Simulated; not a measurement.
## Single-point calculation of Ag$_{2}$IBr

System: Ag$_{2}$IBr (P4/mmm, 4 atoms in the cell).
Method: DFT, PBE, plane waves, PAW, no spin polarisation.

The structure was built on a prototype by a generator; it need not be a known phase. The geometry comes from this level: r2SCAN. It belongs to a series of runs on one base structure; here: scf.occupations = methfessel_paxton 0.2. Figures and captions count atoms from 1; the log counts them from 0 in places.

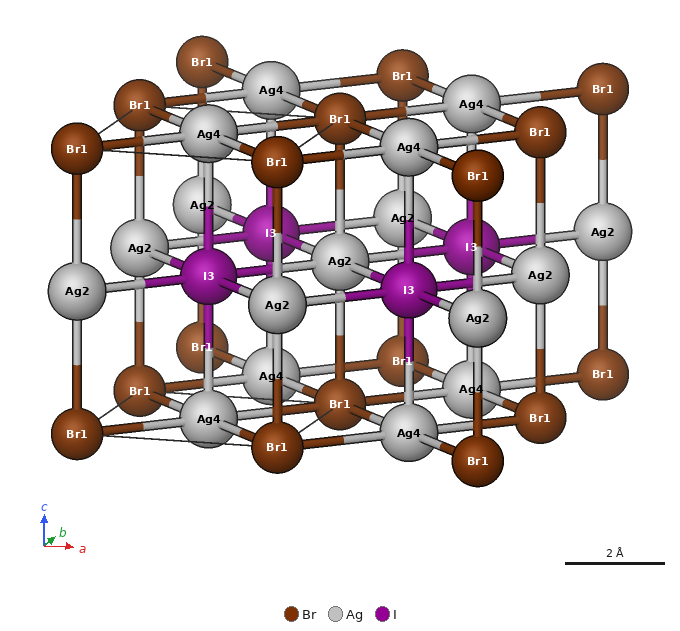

Figure 1. The input geometry (ball-and-stick view of the cell of the calculation, repeated 2 × 2 × 1, seen slightly off an axis; atoms are numbered from 1 in the order of the input). An atom can appear more than once, as a periodic image.

**Input**
```yaml
crystal:
  lattice:
    - [4.2407943785, 0.0, 0.0]
    - [0.0, 4.2407943785, 0.0]
    - [0.0, 0.0, 5.9056360606]
  atoms:
    - { symbol: Br, position: [0.0, 0.0, 0.0] }
    - { symbol: Ag, position: [0.0, 0.0, 0.5] }
    - { symbol: I, position: [0.5, 0.5, 0.5] }
    - { symbol: Ag, position: [0.5, 0.5, 0.0] }
kpoints:
  mp_grid: { grid: [4, 4, 4] }
hamiltonian:
  xc: pbe
scf:
  occupations: { method: methfessel_paxton, width: 0.2 }
  n_extra_bands: 5
output:
  forces: true
  stress: true
  eigenvalues: true
```

Run on 4 threads of Arm Neoverse N1, 112 GiB of memory available, shared host.

Launch command:
```bash
dft run input.yaml --threads 4 --pin off --max-ram 3686MiB --backend cpu --events-out ev --progress --plain --runs-dir out
```

**What the program printed**
```
scf.n_extra_bands = 5 over 31 filled bands (N_el = 62.0): the run solves 36 bands
Engine: dft, aarch64-unknown-linux-gnu
Pseudopotentials: kind: paw
Pseudopotential: Br, paw, valence charge 7, recommended cutoff 420 eV (normal), Br.paw
Pseudopotential: Ag, paw, valence charge 19, recommended cutoff 420 eV (normal), Ag.paw
Pseudopotential: I, paw, valence charge 17, recommended cutoff 420 eV (normal), I.paw
Functional definition: PBE
  parameter kappa = 0.804
  parameter beta = 0.06672455060314922
  exchange = pbe_x(kappa = kappa, mu = beta*pi^2/3)
  correlation = pbe_c(beta = beta)
Crystal: 4 atoms, lattice volume = 106.209 Å³
Basis set: ecut = 420 eV, 2051 PW (Γ), exchange–correlation on 60×60×80 points (8 copies of the dense FFT grid, shifted against one another)
Bands: 36, of which v1, the nominal top of the filled ones, is band 31 counted from 1 (30 counted from 0)
Symmetry: 16 space group operations
Space group: P4/mmm (ITA 123), of the structure as read, at distance tolerance 4.7e-5 Å
k-points: 18 of 64
Non-local potential: Br, projectors of the file, l = 0: 2, l = 1: 2, l = 2: 2
Non-local potential: Ag, projectors of the file, l = 0: 3, l = 1: 2, l = 2: 2, l = 3: 1
Non-local potential: I, projectors of the file, l = 0: 2, l = 1: 2, l = 2: 2, l = 3: 2
PAW form: soft (Blöchl's): semilocal exchange-correlation on the pseudo side does not see the compensation charge
PAW one-centre angular grid: Br, 110 points (default); XC on 64 Gauss nodes
PAW one-centre angular grid: Ag, 590 points (default); XC on 64 Gauss nodes
PAW one-centre angular grid: I, 590 points (default); XC on 64 Gauss nodes
Initial density: superposition of atomic densities (neutral atoms: chi_scale 0, normalization atom), corrected by the library's trained network
Initial wavefunctions: pseudopotential atomic-orbital guess
Functional: x = pbe(κ = 0.804, μ = 0.2195149727645171), c = pbe(β = 0.06672455060314922)
SCF iter   1: F=—  HF=-25478.141937 eV  |F-HF|=—  |Δ(HF+E_count)|=         —  Δρ=6.34e-4  dr2=3.81e-4  ethr=1.77e-3  ⟨swp⟩=6.1  Hψ=2531  notcnv=0
preconditioner: auto → Resta (q_TF=auto, 2.494 Å⁻¹)  ε∞=6.8  [insulator: Δε(μ)=0.516 eV  Ē_g=8.989 eV  σ=0.200 eV  W_gap=0.90  n_scr=28 (ndim 8)  ℏωp=21.6 eV  f_vac=0.040  D(μ)=0.21/eV (n_scr^D=0)  ε∞_Penn≈6.8]
SCF iter   2: F=—  HF=-25478.142874 eV  |F-HF|=—  |Δ(HF+E_count)|=   9.37e-4  S|Δr|=    0.00e0  Δρ=4.23e-4  dr2=2.32e-4  ethr=6.15e-7  ⟨swp⟩=3.3  Hψ=1606  notcnv=0
SCF iter   3: F=—  HF=-25478.142888 eV  |F-HF|=—  |Δ(HF+E_count)|=   1.43e-5  S|Δr|=    0.00e0  Δρ=2.11e-4  dr2=4.92e-5  ethr=3.74e-7  ⟨swp⟩=2.3  Hψ=1072  notcnv=0
SCF iter   4: F=—  HF=-25478.142886 eV  |F-HF|=—  |Δ(HF+E_count)|=   1.77e-6  S|Δr|=    0.00e0  Δρ=7.03e-5  dr2=6.20e-6  ethr=7.94e-8  ⟨swp⟩=2.1  Hψ=1103  notcnv=0
SCF iter   5: F=—  HF=-25478.142887 eV  |F-HF|=—  |Δ(HF+E_count)|=   4.08e-7  S|Δr|=    0.00e0  Δρ=3.52e-5  dr2=1.34e-6  ethr=1.00e-8  ⟨swp⟩=2.0  Hψ=883  notcnv=0
SCF iter   6: F=—  HF=-25478.142887 eV  |F-HF|=—  |Δ(HF+E_count)|=   3.07e-8  S|Δr|=    0.00e0  Δρ=1.00e-5  dr2=1.20e-7  ethr=2.16e-9  ⟨swp⟩=2.0  Hψ=1150  notcnv=0
SCF iter   7: F=-25478.142887 eV  HF=-25478.142887 eV  |F-HF|=7.54e-9  |Δ(HF+E_count)|=   1.22e-8  S|Δr|=    0.00e0  Δρ=3.93e-6  dr2=2.04e-8  ethr=1.61e-10  ⟨swp⟩=9.1  Hψ=2891  notcnv=0
SCF 1 converged in 7 iterations: F = -25478.142887 eV  dr2 = 2.04e-8
  greatest PAW one-centre occupation: 1.000 electrons in one spin orbital (limit 2), on the Ag atom at site 1 (counted from 0), in its partial waves of l = 0
SCF converged after 7 iterations
Stability not checked: this state was not tested for a lower state beside it, because cold or Methfessel-Paxton smearing, or corrected tetrahedra, fill the levels in a way that the test cannot read (fill_not_monotonic; see scf.lower_state_search)
Free energy (F): -25478.142887 eV
Harris-Foulkes:  -25478.142887 eV  (|F-HF|=7.54e-9)
Internal energy: -25478.145285 eV  (E = F + TS)
E sigma→0 (E₀):  -25478.143486 eV
Entropy (-TS):   0.002398 eV (0.600 meV/atom)
Fermi energy:    8.887071 eV
Step filling:    the computed levels leave a gap of 0.5306 eV = 2.7 smearing widths at the electron count; against every level under it full and every level over it empty, smearing changes F+E_penalty+E_count by +1.290 meV and its σ→0 estimate by +0.690 meV
--- Per-component energies (eV) ---
  E_band       = -1070.363094
  E_kinetic    = 1377.995347
  E_local      = -8255.671848  (includes V_loc(G=0)·N_el)
  E_nonlocal   = 146.214350
  E_hartree    = 3809.453276
  E_xc         = -758.603457
  E_vxc        = -696.994380  (∫ρ·V_xc dr)
  E_paw        = -14873.275743  (= ΣΔE_a)
  E_vpaw       = -1260.809177  (= ΣTr[D̂ρ^β])
  E_aug_tail   = 0.000630  (compensation charges beyond the density's cutoff)
  E_ewald      = -6924.257840
  E_smearing   = 0.002398  (= −TS)
  E_closure    = 0.000000  (closes the sum)
  Σ components = -25478.142887   (vs F -25478.142887, Δ=0.00e0)
--- Forces (eV/Å), atoms counted from 1 ---
  atom   1  Br    -0.00000000     0.00000000     0.00000000
  atom   2  Ag    -0.00000000    -0.00000000     0.00000000
  atom   3  I      0.00000000     0.00000000     0.00000000
  atom   4  Ag     0.00000000     0.00000000     0.00000000
  max |Σ_I F_I| component: 2.56e-30 eV/Å
--- Stress (GPa, compression-positive) ---
        1.039983       0.000000       0.000000
        0.000000       1.039983       0.000000
        0.000000       0.000000       0.785848
  P = ⅓ Tr σ = 0.9553 GPa (9.553 kbar)
--- Band table (eV; the first three rows and the last of 18) ---
  k-point 0: bands = ["-81.9033", "-81.7391", "-45.4398", "-45.4398", "-45.4026", "-45.3003", "-45.2487", "-45.2487", "-36.3206", "-36.3144", "-36.3144", "-36.3058", "-36.3046", "-6.0077", "-4.2354", "4.4958", "5.2523", "5.4052", "5.4971", "5.5179", "5.5179", "5.6437", "5.7763", "5.8735", "5.8735", "5.9391", "5.9391", "5.9981", "6.8841", "6.9813", "6.9813", "9.3088", "9.6945", "14.6679", "17.4809", "17.4809"]
  k-point 1: bands = ["-81.9033", "-81.7391", "-45.4398", "-45.4398", "-45.4026", "-45.3003", "-45.2487", "-45.2487", "-36.3205", "-36.3144", "-36.3144", "-36.3058", "-36.3046", "-5.9819", "-4.2372", "4.1508", "4.8934", "5.2689", "5.4116", "5.4544", "5.4544", "5.5795", "5.5795", "5.6268", "5.7694", "6.3420", "6.3420", "6.4440", "6.8272", "6.9911", "6.9911", "10.2375", "10.6141", "14.8217", "16.2749", "16.5867"]
  k-point 2: bands = ["-81.9033", "-81.7391", "-45.4398", "-45.4398", "-45.4026", "-45.3003", "-45.2487", "-45.2487", "-36.3204", "-36.3144", "-36.3144", "-36.3058", "-36.3046", "-5.9554", "-4.2397", "4.0311", "4.3157", "5.2873", "5.3922", "5.3922", "5.4182", "5.4683", "5.4683", "5.6082", "5.7623", "6.6064", "6.6064", "6.7239", "6.8079", "6.9552", "6.9552", "11.3886", "11.9965", "14.6892", "14.9298", "15.0964"]
  k-point 17: bands = ["-81.9033", "-81.7391", "-45.4402", "-45.4402", "-45.4025", "-45.3003", "-45.2491", "-45.2491", "-36.3201", "-36.3145", "-36.3145", "-36.3060", "-36.3037", "-5.7808", "-3.8399", "4.2693", "4.4808", "4.6737", "4.6737", "4.8318", "4.8318", "5.7444", "5.8506", "5.9767", "5.9929", "6.0756", "6.0756", "6.1736", "6.1736", "6.5819", "6.9884", "11.3953", "12.6369", "14.9254", "15.1281", "15.1281"]
```

**Results in brief**

| quantity | value |
| --- | --- |
| outcome | converged |
| space group (tolerance 0.01 Å) | P4/mmm (123) |
| electrons treated | 62 |
| free energy | −25478.1429 eV |
| Fermi energy | 8.887 eV |
| band gap | 0.53 eV |
| pressure | 0.96 GPa |
| largest force (length of the vector) | under 0.001 eV/Å |
| wall time | 2 s (CPU time 7 s) |
| peak memory | 0.43 GiB |

Settings chosen away from the usual ones: scf.occupations = methfessel_paxton 0.2.
